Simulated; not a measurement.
# Isomers of C2H8OSi2

3 of its isomers, all singlets with charge 0: A = `O[SiH2]/C=C/[SiH3]`; B = `C=C[SiH2]O[SiH3]`; C = `C=CO[SiH2][SiH3]`.

Shapes, held fixed at every level: PBE0-D4/def2-TZVP. Flexible molecules stand in one conformer, not always the lowest. Programs: an electronic-structure code.

Electronic energies in kJ/mol, without zero-point or thermal terms.

```tsv
level	kind	B − A	C − A
HF/def2-TZVPP	Hartree–Fock	-127.3	+70.8
PBE-D4/def2-TZVPP	GGA	-89.7	+52.9
r2SCAN0-D4/def2-TZVPP	global hybrid	-106.1	+66.5
wB97X-V/def2-TZVPP	range-separated hybrid	-105.8	+63.7
CCSD(T)/def2-SVP	coupled cluster or CI	-100.9	+56.2
CCSD/def2-TZVPP	coupled cluster or CI	-109.5	+73.2
CCSD(T)/CBS estimate	coupled cluster or CI	-106.7	+76.2
```

The highest level, CCSD(T)/CBS estimate, puts B lowest of these. All levels agree on that. The B − A difference spans -127.3 to -89.7 kJ/mol over the levels. The CBS estimate extrapolates MP2 from def2-TZVPP and def2-QZVPP and adds CCSD(T) − MP2 in the triple-zeta set, cores frozen.

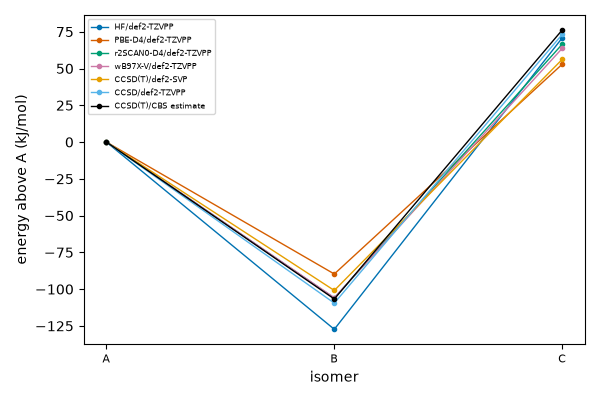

Relative energies of the isomers.

Cost: 21 timed runs behind this (inputs of 13 atoms) needed 2.8 s to 4.2 min of wall time each (median 10 s), on 4 threads of Arm Neoverse V1 (where recorded). Some hosts were shared with other jobs. The program was a development build.
